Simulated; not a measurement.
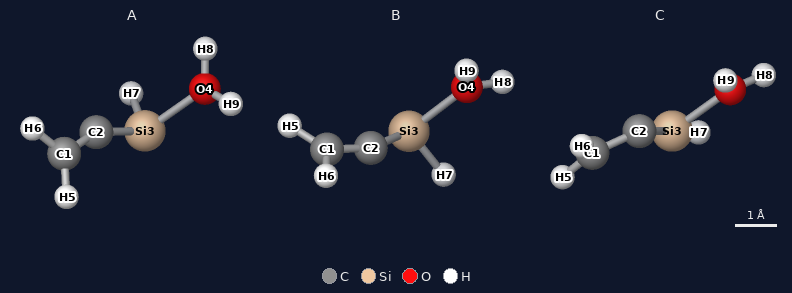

3 geometries from a converged minimum-energy path of C₂H₅OSi (charge +1), shuffled. The picture is a ball-and-stick view, seen from a free direction.

These are results of an electronic-structure code, RKS BLYP-D4/def2-SVP, not measurements. Settings: 7 movable images; climbing image; force threshold 0.05 eV/Å; iteration limit 60; starting path through a guess of the saddle point.

Question: Which frame is the transition state?

Answer: C. In order along the path, whose images run from 0 to 8: B (image 2, +1.1 kcal/mol), C (image 4, +28.4 kcal/mol), A (image 8, 0.0 kcal/mol). The motion is an edge inversion through a T-shaped arrangement: the angle C2–Si3–H7 opens from 114° to 178° on the way. No bond forms or breaks between the ends. Among the angles between lasting bonds that change up to the highest image: C2–Si3–H7 114.3° → 177.5°, C1–C2–Si3 157.4° → 134.6°.

Wall time of the runs: BLYP-D4/def2-SVP vibrational analysis, 27 s; BLYP-D4/def2-SVP path search (9 atoms), 1.7 min. They ran on one thread of AMD EPYC 9R45 (Zen 5). Each time covers all that its run computed. The hosts were shared, so the times are rough. The program was a development build.
